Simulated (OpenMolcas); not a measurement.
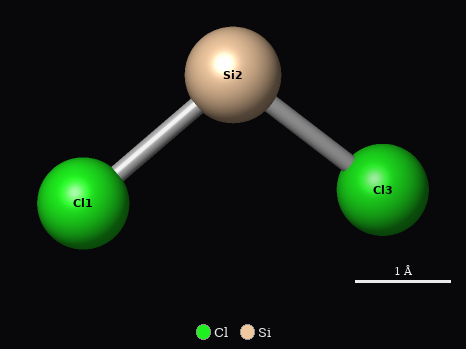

*The input geometry (ball-and-stick view, seen at a tilt; atoms are numbered from 1 in the order of the input).*

Bond lengths as drawn: Cl–Si 2.08 Å.

## Single-point calculation of SiCl2 (part 1 of 2)

- system: SiCl2
- method: CASPT2/ANO-RCC-VTZP, DKH2, PCM solvent methylenechloride (OpenMolcas 26.06)

The geometry comes from this level: PBE0-D4/def2-TZVP.

The input
```
* Cl2Si CASPT2
>>> EXPORT MOLCAS_PRINT=2

&GATEWAY
  XBAS
  Cl.ANO-RCC-VTZP
  Si.ANO-RCC-VTZP
  End of Basis
  ZMAT
  Cl1
  Si2 1 2.077288
  Cl3 2 2.077363 1 101.28796
  End of ZMAT
  RICD
  RF-Input
  PCM-Model
  Solvent=methylenechloride
  End of RF-Input

&SEWARD
  Relativistic = R02E00

&RASSCF
  FileOrb = $CurrDir/step2.RasOrb
  Spin = 1
  Nactel = 4 0 0
  Inactive = 22
  Ras2 = 4
  OrbListing = Few
  OrbAppear = Compact

&CASPT2
  IPEA = 0.15
  Shift = 0.2
  RFPert
```

Machine: 1 thread of Intel Xeon @ 2.50GHz (Skylake/Cascade Lake), 96 GiB of memory available, shared host.

Command:
```bash
export MOLCAS_MEM=1860
pymolcas step3.inp > step3.log
```

The program's output
```
--- Start Module: gateway ---

                                              &GATEWAY

                       available to each process: 1.9 GB of memory, 1 thread

++    Symmetry information:
      ---------------------

                    Character Table for C1

                             E
                    a        1  x, y, xy, Rz, z, xz, Ry, yz, Rx, I
--

++    Basis set information:
      ----------------------

      Basis set label: CL.ANO-RCC...5S4P2D1F.

      Electronic valence basis set:
      ------------------
      Associated Effective Charge  17.000000 au
      Associated Actual Charge     17.000000 au
      Nuclear Model: Point charge

      Shell  nPrim  nBasis  Cartesian Spherical Contaminant
         s      17       5        X
         p      12       4        X
         d       5       2                 X
         f       4       1                 X

      Basis set label: SI.ANO-RCC...5S4P2D1F.

      Electronic valence basis set:
      ------------------
      Associated Effective Charge  14.000000 au
      Associated Actual Charge     14.000000 au
      Nuclear Model: Point charge

      Shell  nPrim  nBasis  Cartesian Spherical Contaminant
         s      17       5        X
         p      12       4        X
         d       5       2                 X
         f       4       1                 X

      Basis set label: CL.ANO-RCC...5S4P2D1F.

      Electronic valence basis set:
      ------------------
      Associated Effective Charge  17.000000 au
      Associated Actual Charge     17.000000 au
      Nuclear Model: Point charge

      Shell  nPrim  nBasis  Cartesian Spherical Contaminant
         s      17       5        X
         p      12       4        X
         d       5       2                 X
         f       4       1                 X
--

++    Molecular structure info:
      -------------------------

                    ************************************************
                    **** Cartesian Coordinates / bohr, angstrom ****
                    ************************************************

     Center  Label                x              y              z                     x              y              z
        1      CL1              0.000000       0.000000       0.000000              0.000000       0.000000       0.000000
        2      SI2              0.000000       0.000000       3.925505              0.000000       0.000000       2.077288
        3      CL3              3.849709       0.000000       4.693912              2.037178       0.000000       2.483911

                    ***************************************
                    *    InterNuclear Distances / bohr    *
                    ***************************************

               1 CL1           2 SI2           3 CL3
    1 CL1      0.000000
    2 SI2      3.925505        0.000000
    3 CL3      6.070673        3.925647        0.000000

                    *******************************************
                    *    InterNuclear Distances / angstrom    *
                    *******************************************

               1 CL1           2 SI2           3 CL3
    1 CL1      0.000000
    2 SI2      2.077288        0.000000
    3 CL3      3.212462        2.077363        0.000000
--

            Nuclear Potential Energy            168.86201025 au

--- Stop Module: gateway /rc=_RC_ALL_IS_WELL_ ---
--- Module gateway spent 3 seconds ---

--- Start Module: seward ---

                                              &SEWARD

                       available to each process: 1.9 GB of memory, 1 thread

               SEWARD will generate:
                  Multipole Moment integrals up to order  2
                  Kinetic Energy integrals
                  Nuclear Attraction integrals (point charge)
                  One-Electron Hamiltonian integrals
                  Velocity integrals
                  Relativistic Douglas-Kroll-Hess integrals:
                    - Parametrization         : EXP
                    - DKH order of Hamiltonian: 2
                    - DKH order of Properties : 0
                         - multipole moment operators
                         - electric potential operators
                         - contact operators
                  Reaction Field integrals (PCM)
                  Orbital angular momentum around (  1.3749   0.0000   2.7980 )
                  Velocity quadrupole around (  1.3749   0.0000   2.7980 )
                  Atomic mean-field integrals
                  RI decomposed two-electron repulsion integrals stored Cholesky style
                   - acCD auxiliary basis
                   - CD Threshold:   1.00E-04

                   Integrals are discarded if absolute value <: 1.00E-14
                   Integral cutoff threshold is set to       <: 1.00E-16

            Nuclear Potential Energy            168.86201025 au

      Basis set specifications :
      Symmetry species         a
      Basis functions          102

--- Stop Module: seward /rc=_RC_ALL_IS_WELL_ ---
--- Module seward spent 5 seconds ---

--- Start Module: rasscf ---

                                              &RASSCF

                       available to each process: 1.9 GB of memory, 1 thread

      Header of the ONEINT file:
      --------------------------

      OrdInt status: non-squared

      Cartesian coordinates in angstrom:
      -----------------------------------------------------
      No.  Label        X            Y            Z
      -----------------------------------------------------
       1   CL1        0.00000000   0.00000000   0.00000000
       2   SI2        0.00000000   0.00000000   2.07728800
       3   CL3        2.03717810   0.00000000   2.48391119
      -----------------------------------------------------
      Nuclear repulsion energy =  168.86201025

++    Wave function specifications:
      -----------------------------

      Number of closed shell electrons          44
      Number of electrons in active shells       4
      Max number of holes in RAS1 space          0
      Max nr of electrons in RAS3 space          0
      Number of inactive orbitals               22
      Number of active orbitals                  4
      Number of secondary orbitals              76
      Spin quantum number                      0.0
      State symmetry                             1
--

++    Orbital specifications:
      -----------------------

      Symmetry species                           1
                                                 a
      Frozen orbitals                            0
      Inactive orbitals                         22
      Active orbitals                            4
      RAS1 orbitals                              0
      RAS2 orbitals                              4
      RAS3 orbitals                              0
      Secondary orbitals                        76
      Deleted orbitals                           0
      Number of basis functions                102
--

++    CI expansion specifications:
      ----------------------------

      Number of CSFs                            20
      Number of spin combinations               21
      Number of determinants                    36
      Number of root(s) required                 1
      Root chosen for geometry opt.              1
      CI root used                               1

      highest root included in the CI            1
      max. size of the explicit Hamiltonian     20
--

++    Optimization specifications:
      ----------------------------

      RASSCF algorithm: LK RI/DF
      Maximum number of macro iterations       200
      Maximum number of SX iterations          100
      Threshold for RASSCF energy            1.000E-08
      Threshold for max MO rotation          1.000E-01
      Threshold for max BLB element          1.000E-04
      Level shift parameter                  5.000E-01
      Make Quasi-Newton update

      Polarizable Continuum Model (PCM) activated
      Solvent: methylenechloride
      Version: Dielectric
      Average area for surface element on the cavity boundary: 0.4000 angstrom^2
      Minimum radius for added spheres: 0.2000 angstrom
      Calculation type: equilibrium

      Reaction field from state:            1
--

      The MO-coefficients are taken from the file:
      step2.RasOrb
      Title: RASSCF average (pseudo-natural) orbitals

      Total molecular charge    0.00

      ************************************************************************************************************************
      *                                            Wave function control section                                             *
      ************************************************************************************************************************

                                         RASSCF iterations: Energy and convergence statistics
                                         ----------------------------------------------------

          iter iter root      energy       change     param      element    value   shift minimum  type update hh:mm:ss
 Nr of preliminary CI iterations:   1
      Total energies have been shifted. Add                -1000.00 au
        1   1   13    1  -211.53797058    0.00E+00  -1.78E-02   20  25 1 -2.04E-02*  0.07   0.00    SX    NO    0:00:01
        2   1   11    1  -211.54126321   -3.29E-03* -8.48E-03   23  41 1 -9.18E-03*  0.07   0.00    SX    NO    0:00:01
        3   1   11    1  -211.54181507   -5.52E-04* -7.15E-03   23  41 1 -3.77E-03*  0.07   0.00    SX    NO    0:00:01
        4   1   10    1  -211.54194213   -1.27E-04* -5.22E-03   23  27 1  2.01E-03*  0.07   0.00    SX    NO    0:00:01
        5   1    9    1  -211.54198248   -4.03E-05* -5.99E-03   23  27 1  1.21E-03*  0.07   2.18    LS   YES    0:00:02
        6   1    9    1  -211.54200059   -1.81E-05* -2.91E-03   24  44 1  6.17E-04*  0.07   1.09    QN   YES    0:00:01
        7   1    9    1  -211.54200526   -4.67E-06* -8.95E-04   20  25 1  2.62E-04*  0.07   1.00    QN   YES    0:00:02
        8   1    8    1  -211.54200589   -6.29E-07* -5.18E-04   20  25 1  1.03E-04*  0.07   1.58    LS   YES    0:00:01
        9   1    7    1  -211.54200600   -1.08E-07* -1.93E-04   18  28 1 -4.61E-05   0.07   1.07    QN   YES    0:00:01
       10   1    6    1  -211.54200602   -2.25E-08* -7.37E-05   18  32 1  1.23E-05   0.07   1.25    QN   YES    0:00:01
       11   1    5    1  -211.54200602   -2.87E-09  -2.58E-05   18  27 1  4.18E-06   0.07   1.23    QN   YES    0:00:01
      Convergence after 11 iterations
       12   1    5    1  -211.54200602   -3.63E-10  -2.58E-05   23  54 1 -1.46E-06   0.07   1.23    QN   YES    0:00:01

      ************************************************************************************************************************
                                                      Wave function printout:
                       occupation of active orbitals, and spin coupling of open shells (u,d: Spin up or down)
      ************************************************************************************************************************

      Note: transformation to natural orbitals
      has been made, which may change the order of the CSFs.

      printout of CI-coefficients larger than  0.05 for root  1
      energy=   -1211.542006
      conf/sym  1111     Coeff  Weight
             1  2200  -0.97558 0.95175
            12  0220   0.18495 0.03421
            14  0202   0.11723 0.01374

      Natural orbitals and occupation numbers for root  1
      sym 1:   1.904071   1.999398   0.068442   0.028089

      ************************************************************************************************************************
      *                                                    Final results                                                     *
      ************************************************************************************************************************

++    Final optimization conditions:
      ------------------------------

      Average CI energy                           -1211.54200602
      RASSCF energy for state  1                  -1211.54200602
      Super-CI energy                                -0.00000000
      RASSCF energy change                           -0.00000000
      Max change in MO coefficients              -1.963E-05
      Max non-diagonal density matrix element    -2.582E-05
      Maximum BLB matrix element                 -1.463E-06
      (orbital pair  23,  54 in symmetry   1)
      Norm of electronic gradient            6.188E-06
--

      Final state energy(ies):
      ------------------------

::    RASSCF root number  1 Total energy:  -1211.54200602

++    Molecular orbitals:
      -------------------

      Pseudonatural active orbitals and approximate occupation numbers

      MOLECULAR ORBITALS FOR SYMMETRY SPECIES 1: a
```

Run time: the OpenMolcas run behind this (3 atoms in its input) took 39 s on one thread of Intel Xeon Platinum 8259CL (Skylake/Cascade Lake). The machine was shared with other jobs, which can slow a run.
